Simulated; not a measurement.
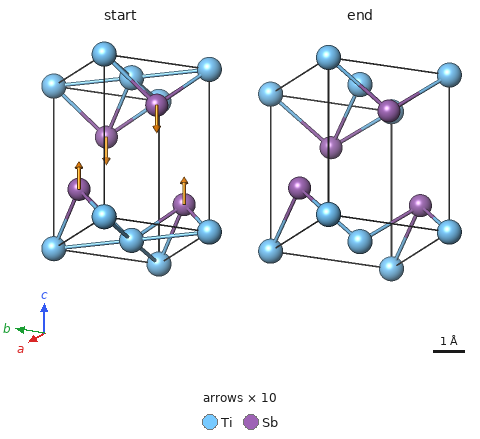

The structure of crystalline TiSb (built on the antiPbO type) before (left) and after (right) a relaxation, at one scale. The orange arrows give the displacements (the part carried along by the change of the cell is left out), 10 times their true length.

A ball-and-stick model of the cell of the calculation, seen from a free direction.

Level of theory: DFT PBEsol, scalar-relativistic, plane waves, PAW. (plane-wave cutoff 420 eV; k-point mesh 8 × 8 × 6; occupations gaussian; smearing width 0.05 eV; no spin polarisation; cell and atoms relaxed; force threshold 0.01 eV/Å; at most 60 steps)

### Summarise the run.

The largest moves relative to the cell, 0.099 Å, are those of Sb atoms. Ti stays in place. The volume changes by +27.4 %, with a = b 3.861 → 4.436 Å (+14.9 %), c 5.653 → 5.458 Å (−3.4 %). Some distances before and after: Ti–Ti 2.730 → 3.137 Å, Sb–Ti 2.451 → 2.709 Å. Bond angles that change, for instance: Sb–Ti–Sb 104.0° → 109.9°, Ti–Sb–Ti 104.0° → 109.9°, Sb–Ti–Sb 112.3° → 109.3°. The space group stays P4/nmm (No. 129). Over 7 accepted moves (9 points after the start) the energy falls by 711 meV per atom. The largest force component goes from 5.7 to 0.0078 eV/Å. Pressure: 36.26 GPa at the start and −0.06 GPa at the end. At 2 points the geometry stayed and the basis and grid were re-selected for the new cell (energy shift of 8.1 meV per atom at most each time).

Time and hardware: the PBEsol cell relaxation behind this (4 atoms in its input) took 33 s of wall time on 4 threads (processor not recorded). The program was a development build.
